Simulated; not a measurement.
Run report: SiH₂, geometry relaxation

- system: SiH₂
- method: wB97X-V/def2-SVP, RKS

Figures and captions count atoms from 1; the log counts them from 0 in places.

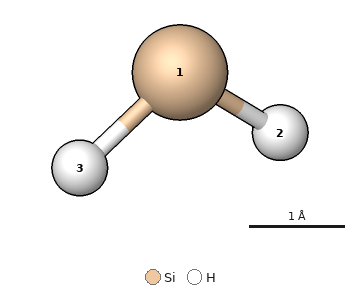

The starting structure (ball-and-stick view, seen at a tilt; atoms are numbered from 1 in the order of the input). Bond lengths as drawn: H–Si 1.49 Å.

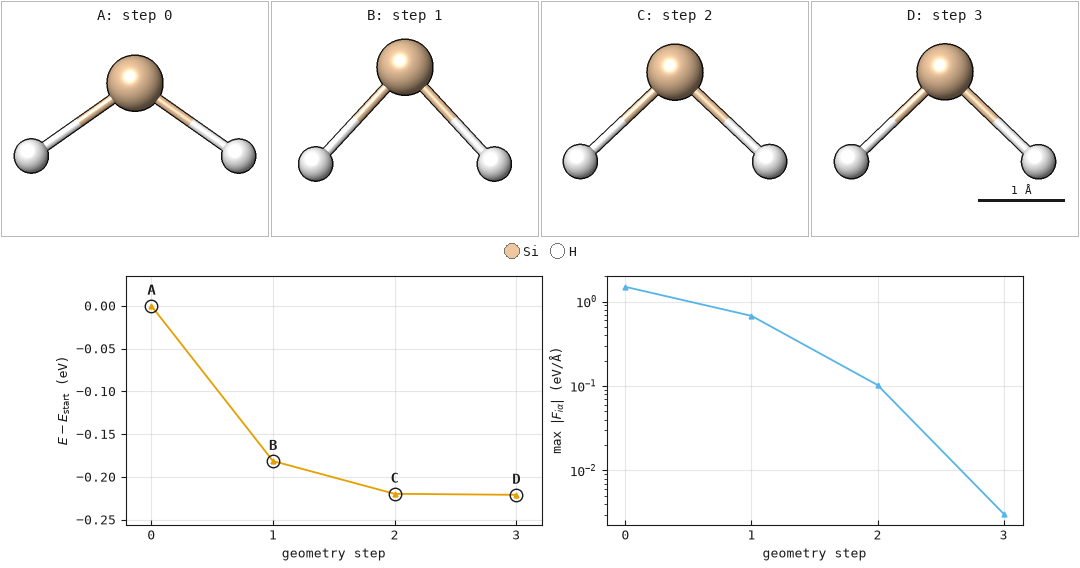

Frames of the relaxation (ball-and-stick view, seen on its broad side) above the curves, on which the letters mark them (the first geometry is step 0 here and step 1 in the log).

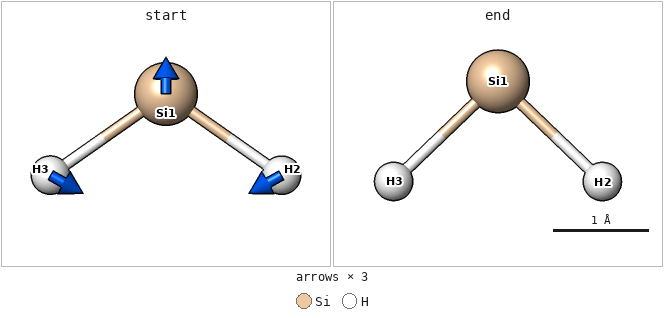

Before (left) and after (right) the relaxation, at one scale (ball-and-stick view, seen on its broad side). The blue arrows give the displacements, magnified 3 times. Over 3 geometry steps the energy falls by 0.221 eV. Largest force component: 1.5 eV/Å at the start, 0.0031 eV/Å at the end. The largest moves after the best rigid fit, 0.14 Å, are those of Si1, H2 and H3. Largest moves by element: H 0.14 Å, Si 0.13 Å. Among the contacts that change: Si1–H2 1.491 → 1.528 Å. Among the angles that change: H2–Si1–H3 109.5° → 91.9°. (Atoms are counted from 1 in the order of the input.)

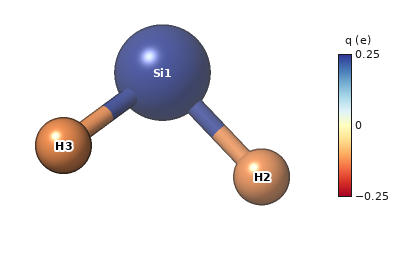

Mulliken charges, as the colour of each atom (ball-and-stick view, seen at a tilt; atoms are numbered from 1 in the order of the input). By element: Si +0.24 and H −0.12 e.

The input that produced these results follows, with the program's output.

**Input file**
```yaml
crystal:
  periodic: [false, false, false]
  atoms:
    - symbol: Si
      position_ang: [0.176200, 1.034800, 0.314000]
    - symbol: H
      position_ang: [-0.951500, 1.846400, -0.225700]
    - symbol: H
      position_ang: [1.450600, 1.468000, -0.326000]
basis:
  gaussian:
    orbitals: def2-SVP
magnetization:
  spin_polarized: false
hamiltonian:
  xc: {name: wB97X-V}
relax: {}
```

Launched with:
```bash
dft run job.yaml --threads 1 --pin off --max-ram 3480MiB --events-out events.jsonl --progress --plain --runs-dir runs
```

**Output**
```
The last accepted step is kept in runs//last_step.txt (removed where the run ends without a failure and the disk answers)
Functional definition: wB97X-V
  name "wB97X-V"
  parameter omega = 0.3/bohr
  parameter cx = 0.167
  parameter cx1 = 0.603
  parameter cx2 = 1.194
  parameter css0 = 0.556
  parameter css1 = -0.257
  parameter cos0 = 1.219
  parameter cos1 = -1.850
  parameter b = 6.0
  parameter c = 0.01
  exchange = spin_sum(e_x_unif_sr(omega)*poly(b97_u_x, 1 - cx, cx1, cx2)) + cx*exact_x_sr(omega) + exact_x_lr(omega)
  correlation = spin_sum(e_c_pw_same_spin*poly(b97_u_same, css0, css1))
      + integral(e_c_pw_opposite_spin*poly(b97_u_opposite, cos0, cos1)) + vv10(b, c)
281 factors; integrals over basis functions are off by at most 1.3e-4 eV
129 factors; integrals over basis functions are off by at most 9.8e-7 eV
mean field evaluation 1: about -7903.5642 eV, gradient 5.1e0 eV
mean field evaluation 2: about -7903.6809 eV, gradient 1.1e0 eV
mean field evaluation 4: about -7903.6891 eV, gradient 6.5e-2 eV
mean field evaluation 8: about -7903.6909 eV, gradient 3.6e-4 eV
mean field -7903.69093975 eV, -290.4552847217 hartree, gradient 5.9e-5 eV, S^2 0.000000; 0 other end points of the search recorded, 0 dependent functions left out
the calculation of the forces begins
reference -7903.69093857 eV, -290.4552846782 hartree; 8, 8 occupied and 20, 20 virtual orbitals, 281 factors
relax step   1: F+E_penalty+E_count = -7903.69093975 eV  Δ(F+E_penalty+E_count) = +0.000e0 eV  max|allowed force component| = 1.492e0 eV/Å  Δτ_max = 0.0000 Å  (22 SCF iters, accepted)
these checks for a lower state are left out or cut short: starts, cluster_reference, orbital_swaps, neighbouring_geometries, increment
281 factors; integrals over basis functions are off by at most 1.7e-4 eV
129 factors; integrals over basis functions are off by at most 9.9e-7 eV
mean field evaluation 16: about -7903.8724 eV, gradient 7.7e-5 eV
mean field -7903.87241023 eV, -290.4619536387 hartree, gradient 7.6e-5 eV, S^2 0.000000; 0 other end points of the search recorded, 0 dependent functions left out
the calculation of the forces begins
reference -7903.87240904 eV, -290.4619535952 hartree; 8, 8 occupied and 20, 20 virtual orbitals, 281 factors
relax step   2: F+E_penalty+E_count = -7903.87241023 eV  Δ(F+E_penalty+E_count) = -1.815e-1 eV  max|allowed force component| = 6.764e-1 eV/Å  Δτ_max = 0.1925 Å  (22 SCF iters, accepted)
these checks for a lower state are left out or cut short: starts, cluster_reference, orbital_swaps, neighbouring_geometries, increment
281 factors; integrals over basis functions are off by at most 1.5e-4 eV
129 factors; integrals over basis functions are off by at most 9.3e-7 eV
mean field -7903.91074298 eV, -290.4633623414 hartree, gradient 2.2e-5 eV, S^2 0.000000; 0 other end points of the search recorded, 0 dependent functions left out
the calculation of the forces begins
reference -7903.91074180 eV, -290.4633622980 hartree; 8, 8 occupied and 20, 20 virtual orbitals, 281 factors
relax step   3: F+E_penalty+E_count = -7903.91074298 eV  Δ(F+E_penalty+E_count) = -3.833e-2 eV  max|allowed force component| = 1.026e-1 eV/Å  Δτ_max = 0.0685 Å  (22 SCF iters, accepted)
these checks for a lower state are left out or cut short: starts, cluster_reference, orbital_swaps, neighbouring_geometries, increment
281 factors; integrals over basis functions are off by at most 1.4e-4 eV
129 factors; integrals over basis functions are off by at most 9.3e-7 eV
mean field -7903.91193156 eV, -290.4634060210 hartree, gradient 2.2e-5 eV, S^2 0.000000; 0 other end points of the search recorded, 0 dependent functions left out
the calculation of the forces begins
reference -7903.91193038 eV, -290.4634059777 hartree; 8, 8 occupied and 20, 20 virtual orbitals, 281 factors
relax step   4: F+E_penalty+E_count = -7903.91193156 eV  Δ(F+E_penalty+E_count) = -1.189e-3 eV  max|allowed force component| = 3.070e-3 eV/Å  Δτ_max = 0.0127 Å  (22 SCF iters, accepted)
281 factors; integrals over basis functions are off by at most 1.4e-4 eV
129 factors; integrals over basis functions are off by at most 9.3e-7 eV
mean field evaluation 32: about -7903.9119 eV, gradient 2.2e-5 eV
mean field -7903.91193156 eV, -290.4634060210 hartree, gradient 2.2e-5 eV, S^2 0.000000; 1 other end points of the search recorded, 0 dependent functions left out
the calculation of the forces begins
reference -7903.91193038 eV, -290.4634059777 hartree; 8, 8 occupied and 20, 20 virtual orbitals, 281 factors
Total energy: -7903.91193038 eV, -290.4634059777 hartree
Atom 0 at     0.164731     0.937842     0.405895 Å, force    -0.000357    -0.003070     0.002908 eV/Å
Atom 1 at    -0.828886     1.876453    -0.276515 Å, force     0.001692     0.001298    -0.001519 eV/Å
Atom 2 at     1.339455     1.534905    -0.367080 Å, force    -0.001335     0.001771    -0.001389 eV/Å
Dipole moment:     0.006999     0.059350    -0.056247 e Å
```

**Trajectory as extended XYZ (Å, eV, eV/Å), 4 frames, from step=1 to step=4**
```
3
Properties=species:S:1:pos:R:3:forces:R:3 step=1 energy=-7903.69094
Si    0.1762    1.0348    0.3140   -0.1775  -1.4916   1.4139
H    -0.9515    1.8464   -0.2257    0.1235   0.7399  -0.7080
H     1.4506    1.4680   -0.3260    0.0540   0.7517  -0.7059
3
Properties=species:S:1:pos:R:3:forces:R:3 step=2 energy=-7903.87241
Si    0.1601    0.8982    0.4435    0.0794   0.6764  -0.6409
H    -0.7779    1.8886   -0.2974   -0.0710  -0.3334   0.3219
H     1.2931    1.5624   -0.3838   -0.0084  -0.3430   0.3190
3
Properties=species:S:1:pos:R:3:forces:R:3 step=3 energy=-7903.91074
Si    0.1650    0.9403    0.4035    0.0042   0.0358  -0.0339
H    -0.8415    1.8772   -0.2748    0.0984  -0.0337   0.0128
H     1.3518    1.5317   -0.3664   -0.1026  -0.0021   0.0212
3
Properties=species:S:1:pos:R:3:forces:R:3 step=4 energy=-7903.91193
Si    0.1647    0.9378    0.4059   -0.0004  -0.0031   0.0029
H    -0.8289    1.8765   -0.2765    0.0017   0.0013  -0.0015
H     1.3395    1.5349   -0.3671   -0.0013   0.0018  -0.0014
```

**Summary**

| quantity | value |
| --- | --- |
| outcome | converged |
| total energy | −290.463406 hartree |
| basis functions | 28 |
| largest force | 0.004 eV/Å |
| SCF solution under orbital rotations | stable |
| dipole moment | 0.39 D |
| hardware | 1 thread of Intel Xeon (Granite Rapids), 32 GiB of memory available, shared host |
| wall time | 2.8 s |
| peak memory | 0.11 GiB |
